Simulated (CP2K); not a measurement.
# BP2H3 (SMILES B1PP1): AM1

What is the vertical electron affinity of BP2H3 at AM1? 

The calculation is run with CP2K 2026.2.

1 further run of the same task is left out (set aside as unsound or not needed).

## Step 1: The molecule

The species is BP2H3 (6 atoms), meant as a singlet with charge 0. SMILES: `B1PP1`. The coordinates come from a GFN2-xTB relaxation.

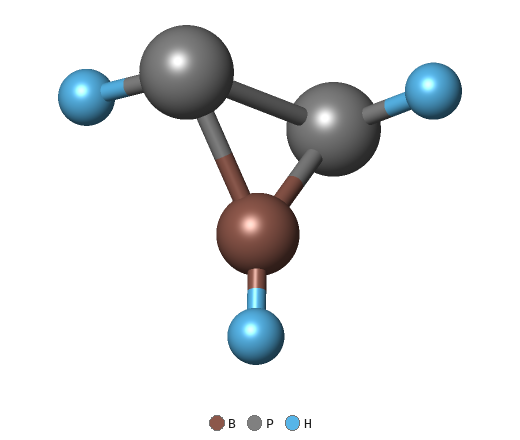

Viewed from a chosen angle; boron brown, phosphorus grey, hydrogen blue.

## Step 2: Energy and forces at AM1

File gas.inp:

```
&GLOBAL
 PROJECT_NAME gas
 RUN_TYPE ENERGY_FORCE
 PRINT_LEVEL MEDIUM
&END

&FORCE_EVAL
 METHOD QUICKSTEP
 &DFT
  &QS
   METHOD AM1
   EPS_DEFAULT 1.0E-10
   &SE
    &COULOMB
     CUTOFF [angstrom] 50
     RC_RANGE [angstrom] 0
    &END
    &EXCHANGE
     CUTOFF [angstrom] 50
     RC_RANGE [angstrom] 0
    &END
   &END
  &END
  &POISSON
   PERIODIC NONE
   POISSON_SOLVER ANALYTIC
  &END
  ! SCF settings
  &SCF
   SCF_GUESS ATOMIC
   EPS_SCF 1.0E-07
   MAX_SCF 80
   ADDED_MOS 2
   &DIAGONALIZATION
    ALGORITHM STANDARD
   &END
   &MIXING
    METHOD DIRECT_P_MIXING
    ALPHA 0.4
   &END
  &END
  &PRINT
   &MOMENTS
    PERIODIC F
    REFERENCE COM
    MAX_MOMENT 1
   &END
   &MO ON
    ENERGIES T
    OCCUPATION_NUMBERS T
    NDIGITS 6
    &EACH
     QS_SCF 0
    &END
    ADD_LAST NUMERIC
   &END
   &HIRSHFELD OFF
   &END
  &END
 &END
 &SUBSYS
  &CELL
   ABC 19.1 17.8 19.1
   PERIODIC NONE
  &END
  &COORD
   B     -0.677210    -0.352910    -0.357300
   P      0.664960     0.927590    -0.585100
   P      0.414420    -0.363280     1.159810
   H     -1.601810    -0.840690    -0.851210
   H      1.547970     0.057160    -1.228500
   H     -0.348330     0.572130     1.862300
  &END
  &TOPOLOGY
   &CENTER_COORDINATES
   &END
  &END
 &END
 ! extra output
 &PRINT
  &FORCES ON
  &END
 &END
&END
```

The run is started by

```sh
$ OMP_NUM_THREADS=1 cp2k.psmp -i gas.inp > gas.out 2>&1
```

The log of the run:

```text
CP2K| version string:                                       CP2K version 2026.2
[...]
 GLOBAL| Method name                                                        CP2K
[...]
 GLOBAL| Run type                                                   ENERGY_FORCE
[...]
                             - Atoms:                                          6
[...]
                             - Spherical basis functions:                     15
[...]
 Number of electrons:                                                         16
[...]
     1 P_Mix/Diag. 0.40E+00    0.0     0.69376907       -10.1699491793 -1.02E+01
[...]
    23 DIIS/Diag.  0.47E-07    0.0     0.00000010       -13.3823220419 -1.12E-13
  *** SCF run converged in    23 steps ***
  Core-core repulsion energy [eV]:                            588.87848767451919
  Core Hamiltonian energy [eV]:                              -539.10899524484159
  Two-electron integral energy [eV]:                         -827.84198880772658
  Electronic energy [eV]:                                    -953.02998964870483
  Total energy [eV]:                                         -364.15150197418575
  Atomic reference energy [eV]:                               365.99684481474060
  Heat of formation [kcal/mol]:                                42.55462021246314
[...]
 SE_DIPOLE| Moment [Debye]          2.99684040       1.56110688       1.58713812
 SE_DIPOLE| Derivative [a.u.]       0.00000000       0.00000000       0.00000000
 ENERGY| Total FORCE_EVAL ( QS ) energy [hartree]            -13.382322041899689
 FORCES| Atomic forces [hartree/bohr]
 FORCES|   Atom     x               y               z               |f|
 FORCES|      1  7.06319365E-02  3.67668872E-02  3.73709916E-02   8.79617272E-02
 FORCES|      2 -2.90321144E-02 -5.65941247E-02  1.85081688E-02   6.62443275E-02
 FORCES|      3 -3.35857611E-02  2.38928675E-02 -5.19133117E-02   6.62862308E-02
 FORCES|      4 -1.02538497E-02 -5.29697300E-03 -5.38794918E-03   1.27369287E-02
 FORCES|      5 -7.29908091E-03  9.79760654E-03  7.71806224E-03   1.44512339E-02
 FORCES|      6  9.53886956E-03 -8.56626351E-03 -6.29596171E-03   1.42832082E-02
 FORCES| Sum     0.00000000E+00  2.91433544E-16 -8.32667268E-17
 FORCES| Total atomic force                                       3.03095461E-16
[...]
```

Run time: 0.22 s. Hardware: 1 thread of Arm Neoverse V2, shared host.

## Step 3: The doublet anion, same level

File job.inp:

```
&GLOBAL
  PROJECT job
  RUN_TYPE ENERGY_FORCE
  PRINT_LEVEL MEDIUM
&END

&FORCE_EVAL
  METHOD QUICKSTEP
  &DFT
    CHARGE -1
    MULTIPLICITY 2
    UKS T
    &QS
      METHOD AM1
      EPS_DEFAULT 1.0E-10
      &SE
        &COULOMB
          CUTOFF [angstrom] 50
          RC_RANGE [angstrom] 0
        &END
        &EXCHANGE
          CUTOFF [angstrom] 50
          RC_RANGE [angstrom] 0
        &END
      &END
    &END
    &POISSON
      PERIODIC NONE
      POISSON_SOLVER ANALYTIC
    &END
    &SCF
      SCF_GUESS ATOMIC
      EPS_SCF 1.0E-07
      MAX_SCF 50
      &OT
        MINIMIZER CG
        PRECONDITIONER FULL_ALL
      &END
      &OUTER_SCF
        EPS_SCF 1.0E-07
        MAX_SCF 8
      &END
    &END
    &PRINT
      &MOMENTS
        PERIODIC F
        REFERENCE COM
        MAX_MOMENT 1
      &END
      &MO_CUBES
        NLUMO 3
        NHOMO -1
        WRITE_CUBE F
      &END
      &HIRSHFELD OFF
      &END
    &END
  &END
  &SUBSYS
    &CELL
      ABC 19.1 17.8 19.1
      PERIODIC NONE
    &END
    &COORD
      B     -0.677210    -0.352910    -0.357300
      P      0.664960     0.927590    -0.585100
      P      0.414420    -0.363280     1.159810
      H     -1.601810    -0.840690    -0.851210
      H      1.547970     0.057160    -1.228500
      H     -0.348330     0.572130     1.862300
    &END
    &TOPOLOGY
      &CENTER_COORDINATES
      &END
    &END
  &END
  &PRINT
    &FORCES ON
    &END
  &END
&END
```

The run is started by

```sh
$ OMP_NUM_THREADS=1 cp2k.psmp -i job.inp > job.out 2>&1
```

The log of the run:

```text
CP2K| version string:                                       CP2K version 2026.2
[...]
 GLOBAL| Method name                                                        CP2K
[...]
 GLOBAL| Run type                                                   ENERGY_FORCE
[...]
                             - Atoms:                                          6
[...]
                             - Spherical basis functions:                     15
[...]
 Number of electrons:                                                          9
[...]
     1 OT CG       0.15E+00    0.0     0.16775685       -10.9544979170 -1.10E+01
[...]
    21 OT CG       0.12E+01    0.0     0.00000007       -13.4238836144 -4.30E-12
  *** SCF run converged in    21 steps ***
  Core-core repulsion energy [eV]:                            588.87848767451919
  Core Hamiltonian energy [eV]:                              -568.43433175224834
  Two-electron integral energy [eV]:                         -771.45321159861226
  Electronic energy [eV]:                                    -954.16093755155453
  Total energy [eV]:                                         -365.28244987703539
  Atomic reference energy [eV]:                               365.99684481474060
  Heat of formation [kcal/mol]:                                16.47433993707740
[...]
 SE_DIPOLE| Moment [Debye]          3.50828584       1.82366597       1.85537268
 SE_DIPOLE| Derivative [a.u.]       0.00000000       0.00000000       0.00000000
 *** WARNING in qs_scf_post_se.F:140 :: Printing of MO cube files not ***
 *** implemented for Semi-Empirical method.                           ***
 ENERGY| Total FORCE_EVAL ( QS ) energy [hartree]            -13.423883614395727
 FORCES| Atomic forces [hartree/bohr]
 FORCES|   Atom     x               y               z               |f|
 FORCES|      1  9.57025551E-02  4.98395395E-02  5.06476880E-02   1.19197932E-01
 FORCES|      2 -3.33853005E-02 -2.69623328E-02 -3.37324978E-02   5.45841285E-02
 FORCES|      3 -5.06276768E-02 -1.69108014E-02 -1.08832103E-02   5.44755094E-02
 FORCES|      4 -1.21726361E-02 -6.31262159E-03 -6.42748386E-03   1.51438043E-02
 FORCES|      5 -9.54826881E-03  9.37321424E-03  9.74310462E-03   1.65515761E-02
 FORCES|      6  1.00313271E-02 -9.02699804E-03 -9.34760067E-03   1.64162071E-02
 FORCES| Sum     2.22044605E-16  4.44089210E-16  2.77555756E-17
 FORCES| Total atomic force                                       4.97282017E-16
[...]
```

Wall time 1.2 s (1 thread of Arm Neoverse V2, shared host).

## Step 4: Outcome

At AM1:

```
                                                quantity          value
                             singlet BP2H3: total energy   -13.38232 Eh
                            singlet BP2H3: dipole moment         3.73 D
                              singlet BP2H3: HOMO energy      -10.01 eV
                              singlet BP2H3: LUMO energy       -0.99 eV
                            singlet BP2H3: HOMO–LUMO gap        9.02 eV
singlet BP2H3: heat of formation at this unrelaxed shape  42.6 kcal/mol
                 singlet BP2H3: largest force on an atom     4.523 eV/Å
                             doublet anion: total energy   -13.42388 Eh
doublet anion: heat of formation at this unrelaxed shape  16.5 kcal/mol
                 doublet anion: largest force on an atom     6.129 eV/Å
       vertical electron affinity (to the doublet anion)       1.131 eV
```

What this shows: At fixed nuclei the extra electron is bound by 1.13 eV (109 kJ/mol). The largest force (singlet BP2H3) is 4.52 eV/Å: the shape isn't a stationary point for this species at this level. A minimal valence basis can't be trusted even for the sign of an electron affinity.
